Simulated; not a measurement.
# Dielectric response of NaCl (001) films, part 5 of 5

How well do thin rocksalt NaCl (001) films screen a perpendicular field?

Plane-wave DFT, PBEsol, built-in PAW (the session's first sound run).

So far. Step 25 (Field on, atoms free, 16 atoms, units 8, field -0.05 …): The dipole is -0.0848 e·Å, and the gap on the mesh 4.912 eV. Step 26 (Response with the atoms relaxed, 16 atoms, units 8): The induced dipole is that of a conductor 19.30 Å thick.

## Step 29: A changed input

This step: plane-wave DFT, PBEsol, built-in PAW, but for the change named below.

System of this step: NaCl (001), 3 units. The cell holds 6 atoms: 3 Na and 3 Cl. Cell: a = 3.988 Å, b = 3.988 Å, c = 23.640 Å, α = 90.0°, β = 90.0°, γ = 90.0°. It derives from NaCl (rocksalt NaCl). Vacuum lies along c.

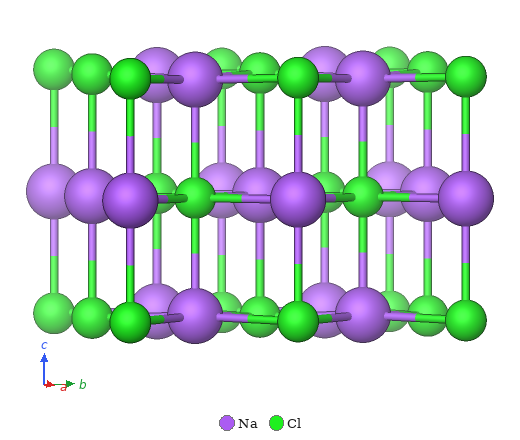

The cell of this step (sodium purple, chlorine green). 2×2×1 cells are drawn. Some periodic images of atoms are drawn too.

A run with a changed input: it repeats the earlier run at 0.1 V/Å, 3 units with scf.mixing.algorithm to broyden, scf.mixing.beta to 0.9, hamiltonian.dispersion to d4, scf.occupations.method from fixed to fermi_dirac and scf.occupations.width to 0.005.

Input file input.yaml:

```yaml
crystal:
  lattice:
    - [3.98808225, 0.0, 0.0]
    - [0.0, 3.98808225, 0.0]
    - [0.0, 0.0, 23.64]
  atoms:
    - { symbol: Na, position: [0.5, 0.5, 0.384175674] }
    - { symbol: Cl, position: [0.0, 0.0, 0.3804862803] }
    - { symbol: Na, position: [0.0, 0.0, 0.5000000007] }
    - { symbol: Cl, position: [0.5, 0.5, 0.4999999991] }
    - { symbol: Na, position: [0.5, 0.5, 0.6158243271] }
    - { symbol: Cl, position: [0.0, 0.0, 0.6195137188] }
kpoints:
  mp_grid: { grid: [8, 8, 1] }
hamiltonian:
  xc: pbesol
  dispersion: d4
scf:
  occupations: { method: fermi_dirac, width: 0.005 }
  convergence: { dr2_threshold: 1.0e-10 }
  mixing: { algorithm: broyden, beta: 0.9 }
efield:
  axis: 3
  dipole_correction: true
  ramp_position: 0.9695
  ramp_width: 0.0611
  amplitude: 0.1
output:
  write_potential: true
  write_density: true
  volumetric_format: npy
```

Started as:

```sh
$ dft run input.yaml --threads 4 --pin off --max-ram 12288MiB --backend cpu --events-out ev --progress --plain --runs-dir out
```

Numbers of over 12 decimals in the logs are rounded to 6 here.

Output:

```text
[...]
Crystal: 6 atoms, lattice volume = 375.989 Å³
Basis set: ecut = 420 eV, 7399 PW (Γ)
Bands: 30, of which v1, the nominal top of the filled ones, is band 24 counted from 1 (23 counted from 0)
Symmetry: 8 space group operations
k-points: 15 of 64
[...]
SCF iter   1: F=—  HF=-7621.592914 eV  |F-HF|=—  |Δ(HF+E_count)|=         —  Δρ=1.62e-2  dr2=2.52e0  ethr=3.10e-3  p=0.074 e·Å  D=3.55e-2 V/Å  ΔV_dip=-0.84 eV  dr2_dipole=9.54e-4  V_vac-E_F(+/−)=7.44/6.12 eV  ⟨swp⟩=10.3  Hψ=2424  notcnv=0  defer=1
[...]
SCF iter  11: F=-7620.767170 eV  HF=-7620.767170 eV  |F-HF|=3.37e-11  |Δ(HF+E_count)|=  3.91e-11  Δρ=3.30e-8  dr2=3.80e-12  ethr=1.00e-12  p=0.047 e·Å  D=2.28e-2 V/Å  ΔV_dip=-0.54 eV  dr2_dipole=6.89e-14  V_vac-E_F(+/−)=4.96/3.34 eV  ⟨swp⟩=13.5  Hψ=1615  notcnv=0
SCF 1 converged in 11 iterations: F = -7620.767170 eV  dr2 = 3.80e-12
[...]
SCF converged after 11 iterations
[...]
Free energy (F): -7620.767170 eV
[...]
Internal energy: -7620.767170 eV  (E = F + TS)
E sigma→0 (E₀):  -7620.767170 eV
Fermi energy:    -1.408219 eV
Dipole field:    D = 0.022802 V/Å  (p = 0.047379 e·Å, saw-weighted, corrected)
Work function:   not extracted (applied field tilts the vacuum); planar V_es + V_field profile in the machine report
[...]
--- Band table (eV; the first three rows and the last of 15) ---
  k-point 0: bands = [... 20 lower, -4.0913, -4.0628, -3.8644, -3.8644, 1.0403, 1.6697, 2.4081, 2.9740, ... 2 higher]
  k-point 1: bands = [... 20 lower, -4.0878, -4.0730, -3.9677, -3.8676, 1.3215, 1.8644, 2.5676, 3.1080, ... 2 higher]
  k-point 2: bands = [... 20 lower, -4.1968, -4.0837, -4.0102, -3.8759, 1.9638, 2.3710, 2.9916, 3.3755, ... 2 higher]
  k-point 14: bands = [... 20 lower, -4.6056, -4.6056, -4.3067, -4.0693, 3.4207, 3.9315, 4.0689, 4.3663, ... 2 higher]
```

Run time: 6 s. Hardware: 4 threads of Arm Neoverse V1, shared host; peak memory 0.64 GiB; 23 s of CPU time.

This step gave:

| Property | Result |
| --- | --- |
| gap on the k-mesh | 4.905 eV |
| dipole along the normal | 0.04738 e·Å |

| quantity | this run | earlier run | difference |
| --- | --- | --- | --- |
| dipole along the normal (e·Å) | 0.04738 | 0.04738 | -8.4e-7 |
| gap on the k-mesh (eV) | 4.905 | 4.905 | 1.8e-6 |

Nothing in the table moves by 0.01 in its unit (for the dipole 0.5 % and 5e-5 e·Å). The run took 11 SCF cycles against 10.

## Step 30: A changed input

This step: plane-wave DFT, PBEsol, built-in PAW.

Another changed input: it repeats the earlier run at 0.1 V/Å, 3 units with basis.ecutwfc to 25.7 Ry.

Changes to input.yaml since step 29:

```diff
@@ -16,7 +16,5 @@
   xc: pbesol
-  dispersion: d4
 scf:
-  occupations: { method: fermi_dirac, width: 0.005 }
+  occupations: { method: fixed }
   convergence: { dr2_threshold: 1.0e-10 }
-  mixing: { algorithm: broyden, beta: 0.9 }
 efield:
@@ -31 +29,3 @@
   volumetric_format: npy
+basis:
+  ecutwfc: "25.7 Ry"
```

Output:

```text
Warning: basis.ecutwfc = 349.666313 eV is below the records' recommended 420 eV, and the density's cutoff is lower with it unless basis.ecutrho_ratio is high enough to keep the records' density cutoff: compare with a run at a higher cutoff
[...]
Crystal: 6 atoms, lattice volume = 375.989 Å³
Basis set: ecut = 349.666313 eV, 5545 PW (Γ)
Bands: 30, of which v1, the nominal top of the filled ones, is band 24 counted from 1 (23 counted from 0)
Symmetry: 8 space group operations
k-points: 15 of 64
[...]
SCF iter   1: F=—  HF=-7621.330753 eV  |F-HF|=—  |Δ(HF+E_count)|=         —  Δρ=1.63e-2  dr2=2.52e0  ethr=3.10e-3  p=0.074 e·Å  D=3.55e-2 V/Å  ΔV_dip=-0.84 eV  dr2_dipole=9.53e-4  V_vac-E_F(+/−)=10.34/9.03 eV  ⟨swp⟩=5.3  Hψ=1714  notcnv=0  defer=50
[...]
SCF iter  10: F=-7620.504218 eV  HF=-7620.504218 eV  |F-HF|=2.18e-11  |Δ(HF+E_count)|=   1.12e-9  Δρ=6.98e-8  dr2=1.76e-11  ethr=1.00e-12  p=0.047 e·Å  D=2.28e-2 V/Å  ΔV_dip=-0.54 eV  dr2_dipole=1.37e-13  V_vac-E_F(+/−)=7.41/5.80 eV  ⟨swp⟩=11.6  Hψ=2108  notcnv=0
SCF 1 converged in 10 iterations: F = -7620.504218 eV  dr2 = 1.76e-11
[...]
SCF converged after 10 iterations
[...]
Free energy (F): -7620.504218 eV
[...]
Internal energy: -7620.504218 eV  (E = F + TS)
E sigma→0 (E₀):  -7620.504218 eV
Fermi energy:    -3.864307 eV
Dipole field:    D = 0.022801 V/Å  (p = 0.047376 e·Å, saw-weighted, corrected)
Work function:   not extracted (applied field tilts the vacuum); planar V_es + V_field profile in the machine report
[...]
--- Band table (eV; the first three rows and the last of 15) ---
  k-point 0: bands = [... 20 lower, -4.0912, -4.0630, -3.8643, -3.8643, 1.0400, 1.6692, 2.4077, 2.9744, ... 2 higher]
  k-point 1: bands = [... 20 lower, -4.0877, -4.0731, -3.9678, -3.8675, 1.3212, 1.8638, 2.5672, 3.1083, ... 2 higher]
  k-point 2: bands = [... 20 lower, -4.1969, -4.0836, -4.0103, -3.8757, 1.9631, 2.3705, 2.9912, 3.3759, ... 2 higher]
  k-point 14: bands = [... 20 lower, -4.6057, -4.6057, -4.3066, -4.0692, 3.4204, 3.9313, 4.0696, 4.3665, ... 2 higher]
```

The job ended after 4.3 s (4 threads; peak memory 0.54 GiB).

| quantity | this run | earlier run | difference |
| --- | --- | --- | --- |
| dipole along the normal (e·Å) | 0.04738 | 0.04738 | -3.9e-6 |
| gap on the k-mesh (eV) | 4.904 | 4.905 | -2.9e-4 |

Nothing in the table moves by 0.01 in its unit (for the dipole 0.5 % and 5e-5 e·Å).

The change did no harm here.

## Step 31: Outcome

```json
{
 "electronic ε from the thickness series": "2.55",
 "static ε from the thickness series": "5.63",
 "local electronic ε, middle of 8 units": "2.55"
}
```

What this shows: The films give an electronic ε of 2.55 and a static ε of 5.63. The slope of the series and the field inside the thickest film give 2.55 and 2.55, in agreement. Ions raise ε from 2.55 to 5.63. The in-plane lattice constants are held at typed bulk values. Semilocal functionals tend to overestimate the electronic ε a little.

[Logs are printed without paths, hosts, clocks, repeated set-up lines and the standing remarks that a program may print on its own settings, such as how far it seeks lower states.]

[Hosts, paths, dates, database ids (printed as entryN), source tags and the programs' standing remarks are cut or masked in the printed files.]

[Maps of the electrostatic potential energy from the program leave out the sawtooth potential of an applied field or a dipole correction, so their vacuum need not be flat; planar profiles and work functions include it.]
